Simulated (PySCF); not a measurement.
# Atomic calculation for Es²⁺

- system: Es²⁺, configuration 1s2 2s2 2p6 3s2 3p6 3d10 4s2 4p6 4d10 4f14 5s2 5p6 5d10 5f10 6s2 6p6 7s1, multiplicity 6.
- method: unrestricted PBE, cc-pVDZ-X2C, spin-free X2C-1e, Gaussian nucleus (PySCF)

### The input
```python
from pyscf import gto, scf, dft, mp, cc
import basis_set_exchange as bse
mol = gto.M(atom="Es 0 0 0", charge=2, spin=5, symmetry="D2h",
            basis=gto.basis.parse(bse.get_basis("cc-pVDZ-X2C", elements=["Es"], fmt="nwchem")),
            nucmod="G")
mf = dft.UKS(mol, xc="PBE").sfx2c1e()
mf.irrep_nelec = {'Ag': (13, 12), 'B1g': (3, 3), 'B2g': (3, 3), 'B3g': (3, 3), 'Au': (2, 1), 'B1u': (9, 7), 'B2u': (9, 9), 'B3u': (9, 8)}
mf.kernel()
```

The script is an equivalent of what the driver set up; the driver started from orbitals of its own, so the log can be shorter than this script's would be, and it computed the properties (radii, ⟨L²⟩, response) afterwards. It held the occupations shell by shell, which the script's counts by irreducible representation don't always enforce.

Hardware: 1 CPU thread, shared host.

### Log (extracts)
```
damping factor = 0
level_shift factor = 0
DIIS = <class 'pyscf.scf.diis.CDIIS'>
diis_start_cycle = 1
diis_space = 10
diis_damp = 0
SCF conv_tol = 1e-09
SCF conv_tol_grad = None
number electrons alpha = 51  beta = 46
XC functionals = PBE
    J. P. Perdew, K. Burke, and M. Ernzerhof.,  Phys. Rev. Lett. 77, 3865 (1996)
    J. P. Perdew, K. Burke, and M. Ernzerhof.,  Phys. Rev. Lett. 78, 1396 (1997)
    J. P. Perdew, K. Burke, and M. Ernzerhof.,  Phys. Rev. Lett. 77, 3865 (1996)
    J. P. Perdew, K. Burke, and M. Ernzerhof.,  Phys. Rev. Lett. 78, 1396 (1997)
cycle= 1 E= -33828.6079152854  delta_E= -0.0201  |g|= 0.144  |ddm|= 0.331
cycle= 2 E= -33828.6044701152  delta_E= 0.00345  |g|= 0.208  |ddm|= 0.213
cycle= 3 E= -33828.6105693162  delta_E= -0.0061  |g|= 0.00649  |ddm|= 0.131
cycle= 4 E= -33828.6105760302  delta_E= -6.71e-06  |g|= 0.000214  |ddm|= 0.00655
cycle= 5 E= -33828.6105760556  delta_E= -2.54e-08  |g|= 3.21e-05  |ddm|= 0.000947
cycle= 6 E= -33828.6105760592  delta_E= -3.65e-09  |g|= 1.14e-05  |ddm|= 0.000685
cycle= 7 E= -33828.6105760594  delta_E= -2.11e-10  |g|= 1.42e-06  |ddm|= 0.000194
converged SCF energy = -33828.6105760594  <S^2> = 8.7506814  2S+1 = 6.0002271
```

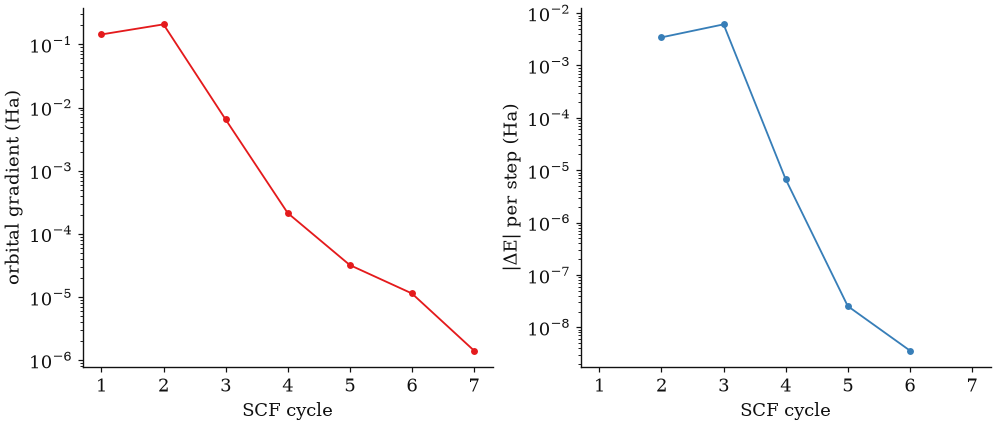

Figure 1. Convergence: orbital gradient and change of the energy from step to step (the smallest changes aren't drawn) against the SCF cycle. The residual falls almost steadily, with no more than small rises or pauses. It goes from 0.14 to 1.4×10⁻⁶ in 7 steps.

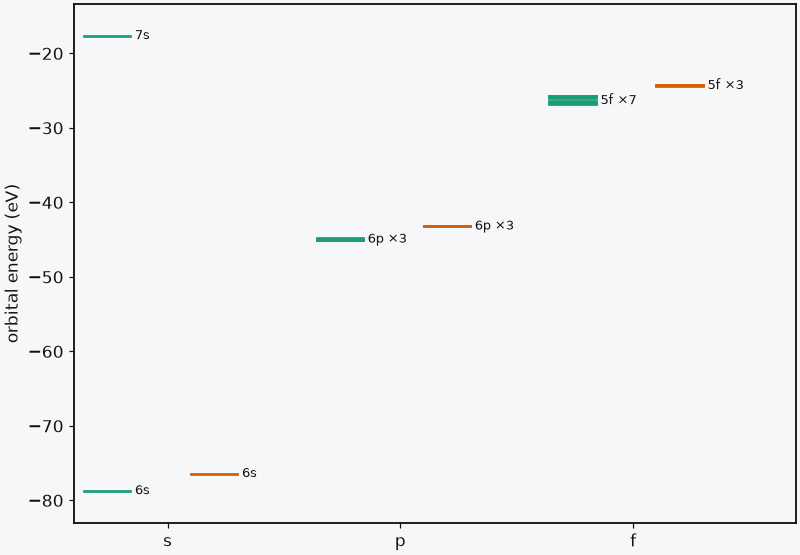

Figure 2. Orbital energies of the mean field, from the top down to −78.7 eV, by angular momentum, α spin at the left of each column and β at the right; ×n counts the orbitals under one label. Empty levels that the record names by l alone aren't drawn. The highest filled orbital is 7s α at −17.6 eV, the lowest empty one f β at −23.5 eV.

### Results in brief

| quantity | value |
| --- | --- |
| outcome | converged |
| total energy | −33828.6106 hartree |
| ⟨S²⟩ | 8.751 |
| ⟨L²⟩ | 34.01 |
| SCF iterations | 7 |
| CPU time | 4.5 s (integrals apart) |

### Notes

This is not the ground configuration of the species. ⟨L²⟩ departs from that of the intended term, so the determinant mixes terms.
